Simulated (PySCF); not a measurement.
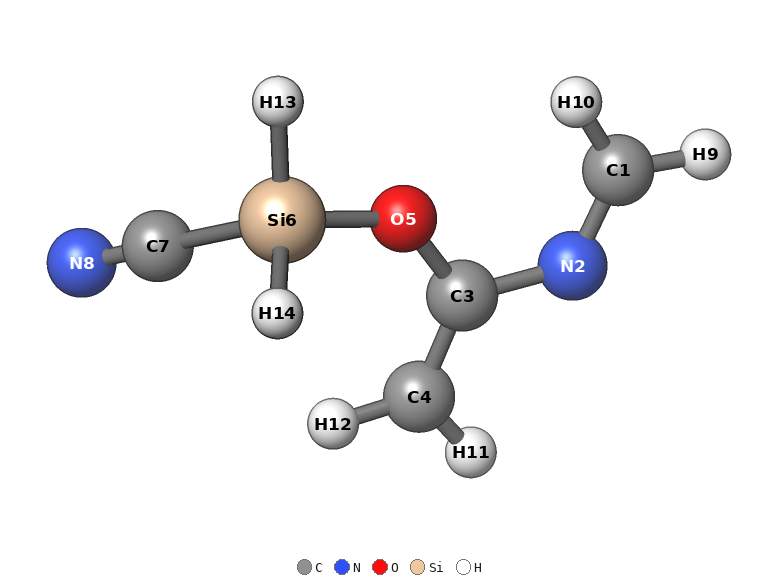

The geometry was computed by an optimisation with GFN2-xTB. No frequency run is at hand to confirm it as a minimum. Properties computed with B3LYP/pcJ-1 indirect spin-spin coupling, non-relativistic, gas phase (PySCF 2.14.0). Isotopes: 13C, 1H, 15N, 17O, 29Si.

Give the spin–spin coupling constants of these pairs, with the number of bonds between them: N2/H10, Si6/N8, N2/H11, N2/H12, N2/Si6.

```csv
pair,bonds apart,J (Hz)
"N2, H10",2,4.0
"Si6, N8",2,−1.9
"N2, H11",3,−3.8
"N2, H12",3,−8.3
"N2, Si6",3,−0.6
```

The geometry is semi-empirical. Around Si such bond lengths and angles can be off by a tenth of an ångström or more and by several degrees, and values that hang on the shape move with them.

Time and hardware: the B3LYP/pcJ-1 indirect spin-spin coupling run behind this (14 atoms in its input) took 2.5 min of wall time on one thread of Arm Neoverse N1, with a peak memory of 1.1 GiB. The host was shared, so the time is rough.
